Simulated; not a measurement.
## Ga2STe monolayer: gap against applied field, fitted and tested on a withheld row

System: Ga2STe monolayer, 1 Te, 2 Ga and 1 S in the cell. Cell as run: a = 3.837, b = 3.837, c = 22.740 Å, angles 90.0, 90.0, 120.0°, 4 atoms. From the study “Ga2STe monolayer in a perpendicular field”.

Method: plane-wave DFT, r2SCAN-D4, built-in PAW; response to a field along the normal, atoms held. The program's warnings: xc potential rough in thin density. Semilocal functionals give gaps that are too small, and excitons are not included. Spin-orbit coupling is left out, which matters for the bands of elements this heavy.

The smaller of the gaps on the path and on the k-mesh, counted as 0 under 0.03 eV.

Results; the value marked ? is withheld:

| applied field (V/Å) | gap (eV) |
| --- | --- |
| -0.2 | 1.3176 |
| -0.1 | ? |
| 0 | 1.3709 |
| 0.1 | 1.3973 |
| 0.2 | 1.4235 |
| 0.35 | 1.4620 |

Choose a law, fit it, and give the withheld gap (applied field = -0.1 V/Å).

**Law.** A field shifts band edges to first order where they sit on different layers and to second order through mixing, so the gap is fitted as a parabola in the field. In symbols, E_g = c0 + c1 F + c2 F², with gap in eV.

**Fit.** Least squares on 5 rows gives c0 = 1.37098, c1 = 0.264546 and c2 = -0.012481.

| applied field (V/Å) | computed | fit | computed − fit |
| --- | --- | --- | --- |
| -0.2 | 1.3176 | 1.31757 | 0.00003 |
| 0 | 1.3709 | 1.37098 | -0.00008 |
| 0.1 | 1.3973 | 1.39731 | -0.00001 |
| 0.2 | 1.4235 | 1.42339 | 0.00011 |
| 0.35 | 1.4620 | 1.46204 | -0.00004 |

The linear term is 0.265 eV per V/Å and the quadratic one -0.0125 eV per (V/Å)².

**Prediction.** At applied field = -0.1 V/Å the law predicts 1.34440 eV. The computed value is 1.3443 eV, 0.00010 below the prediction (under 0.1 % of it). The row lies between fitted rows, so this is an interpolation. The miss is 1.5 times the rms residual of the fit, 0.00007.

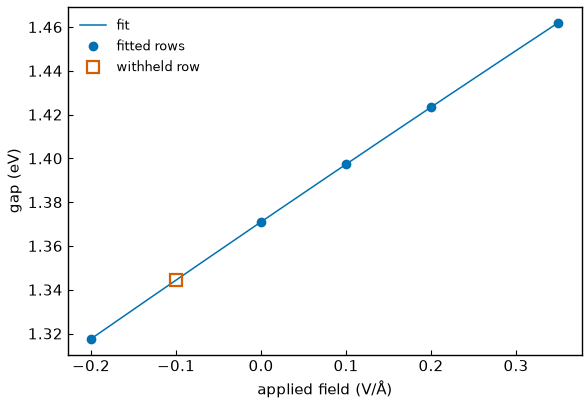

The rows, the fitted law and the withheld row.

Measured cost of this study's runs, whether or not they are used above (r2SCAN-D4, Ga2TeS, 4 atoms, k-mesh 12×12×1, cutoff 500 eV), all on 4 threads of Intel Xeon Platinum 8488C (Sapphire Rapids), shared host:

| run | runs | wall time |
| --- | --- | --- |
| SCF, bands and DOS | 2 | 20 to 22 s each |
| SCF and bands | 4 | 12 to 13 s each |

[Hosts, paths, dates, database ids (printed as entryN), source tags and the programs' standing remarks are cut or masked in the printed files.]

[Maps of the electrostatic potential energy from the program leave out the sawtooth potential of an applied field or a dipole correction, so their vacuum need not be flat; planar profiles and work functions include it.]
